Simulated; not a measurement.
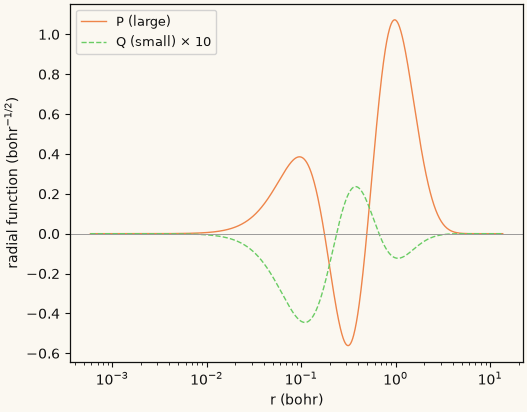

System: At²⁺ (Z = 85, 83 electrons), configuration [Xe] 4f14 5d10 6s2 6p3 (6p1/2: 2, 6p3/2: 1). Theory: Dirac Kohn-Sham, PBE, spin-unpolarised, spherical densities, point nucleus (computed with the in-house radial solver).

```
Z 85
configuration [Hg] 6p3 7s0 5f0 6d0 7p0
relativity Dirac
functional pbe,pbe
spin unpolarised
j_filling energy
nucleus point
c 137.035999084
```

The run was one of a batch (task.json lists them), launched with:
```bash
python run_ks.py task.json out
```

The plot shows the large and small radial components of the 5d5/2 spinor.

Q: Read the plot.

Answer: The spinor has κ = −3: the large component has l = 2 and 2 radial nodes (r = 0.176 and 0.496 bohr), the small one has l = 3. The small component carries 0.042 % of the norm; ⟨r⟩ = 1.14 bohr and the eigenvalue is −56.1 eV.

Time and hardware: the run behind this took 0.29 s on one thread (processor not recorded).
